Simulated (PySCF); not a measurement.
```xyz
16

C     2.0430   -0.9555    0.0958
Si    0.5780    0.2176   -0.1738
C     1.2439    1.7998   -0.9225
N     1.6416    2.7717   -1.3808
C    -0.9450   -0.4407   -1.1394
Si   -2.1073   -0.1374    0.3621
C    -0.5891    0.5680    1.3091
H     2.7778   -0.5203    0.7666
H     1.7069   -1.8920    0.5303
H     2.5445   -1.1817   -0.8405
H    -0.8696   -1.4765   -1.4595
H    -1.2008    0.1382   -2.0229
H    -3.1775    0.8274    0.1157
H    -2.6422   -1.3666    0.9506
H    -0.6773    1.6182    1.5739
H    -0.3347    0.0389    2.2237
```

Geometry: GFN2-xTB.

All numbers below come from PySCF, PBE0/def2-SVPD, SCF density, gas phase.

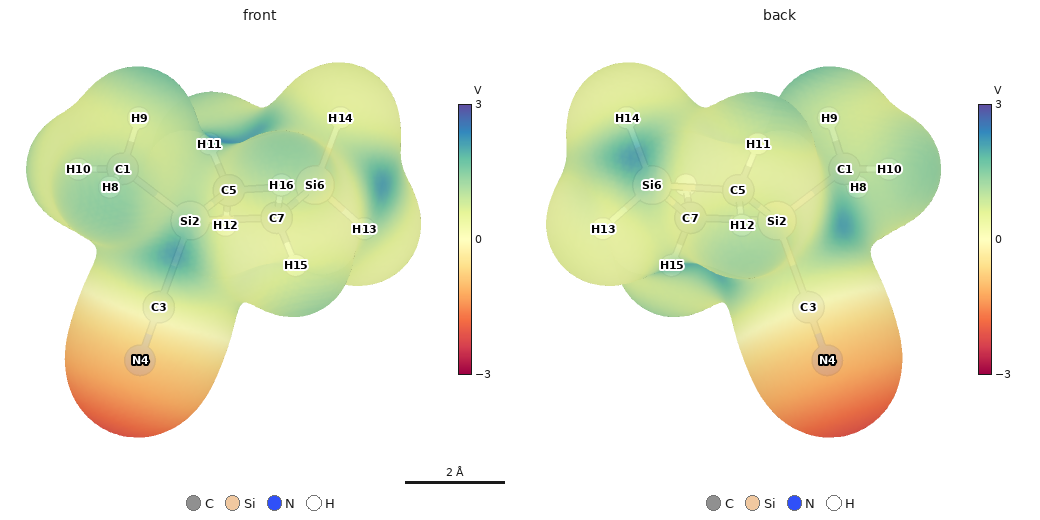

C$_{4}$H$_{9}$NSi$_{2}$ (SMILES C[Si]1(C#N)C[SiH2]C1). The molecular electrostatic potential painted on the density surface at 0.004 e/bohr³, seen from the front and from behind; the colour scale runs from red (negative) to blue (positive).

Which sites attract a positive test charge, and which a negative one?

Answer. A positive charge is drawn to the negative regions and a negative charge to the positive ones. The most negative region (about −2.0 V) lies over N4, the most positive (about +2.1 V) over Si2 and Si6. N4 is a likely acceptor of a hydrogen bond.

What dipole moment does the calculation give?

Answer. Its dipole moment is 4.03 D.

Run time: the TDDFT PBE0/def2-SVPD run behind this (16 atoms in its input) took 59 s of wall time on one thread of Arm Neoverse V1, with a peak memory of 0.88 GiB. The host was shared with other jobs, which can slow a run.
